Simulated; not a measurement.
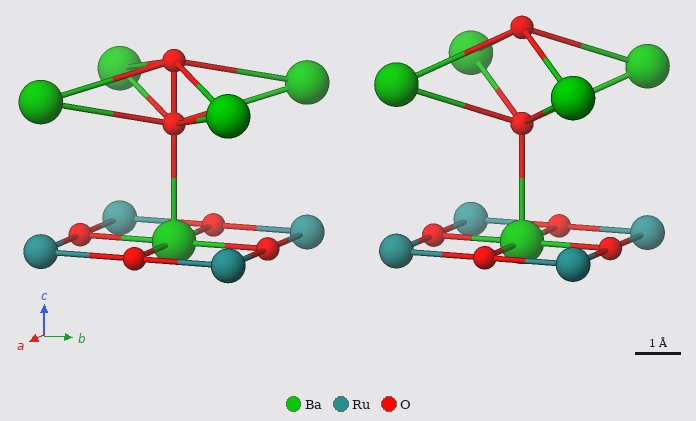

Two geometries of a crystal of Ba2RuO4 (a generated structure, set up in P4/mmm) (coarse preliminary run), drawn at one scale. One is the start of a relaxation, the other its converged end. Style: ball-and-stick. Shown: the atoms within 4.2 Å of the atom that moves most (axes of the cell of the calculation), slightly off an axis.

Theory: DFT PBE, scalar-relativistic, plane waves, PAW. (plane-wave cutoff 420 eV; k-point mesh 4 × 4 × 2; occupations gaussian; smearing width 0.1 eV; collinear spin; cell and atoms relaxed; force threshold 0.04 eV/Å; at most 70 steps)

Which one is relaxed?

Answer. The left one is the relaxed one. After 6 accepted moves (9 points after the start) the energy has fallen by 326 meV per atom. Largest force component: 1.3 eV/Å at the start, 0.025 eV/Å at the end. Pressure: 4.31 GPa at the start and 0.18 GPa at the end. The line search rejected the trial step at point 3 of the run. At 2 points the geometry stayed and the basis and grid were re-selected for the new cell (energy shift of 6.3 meV per atom at most each time). The largest moves relative to the cell, 0.27 Å, are those of O atoms. Ba and Ru stay in place. The volume changes by +1.2 %, with a = b 4.342 → 4.607 Å (+6.1 %), c 7.666 → 6.890 Å (−10.1 %). Some distances before and after: O–O 2.214 → 1.459 Å, Ba–Ru 3.833 → 3.445 Å, Ba–Ru 3.070 → 3.258 Å, O–Ru 2.171 → 2.304 Å. Bond angles that change, for instance: Ba–O–Ba 140.3° → 154.8°, Ba–O–Ba 109.8° → 102.6°, Ba–O–Ba 83.4° → 87.3°. The space group stays P4/mmm (No. 123). The run may lie on a higher electronic state than the lowest, so the end point isn't shown to be the ground-state structure.

Limits of the set-up: the k-point mesh is coarse for a cell with partly filled bands.

Time and hardware: the PBE cell relaxation behind this (7 atoms in its input) took 4.1 min of wall time on one thread of Intel Xeon Platinum 8259CL (Skylake/Cascade Lake), with a peak memory of 0.68 GiB. Command: `dft run input.yaml --threads 1 --pin off --max-ram 2560MiB --backend cpu --events-out ev --progress --plain --runs-dir out`. The host was shared, so the time is rough. The program was a development build.
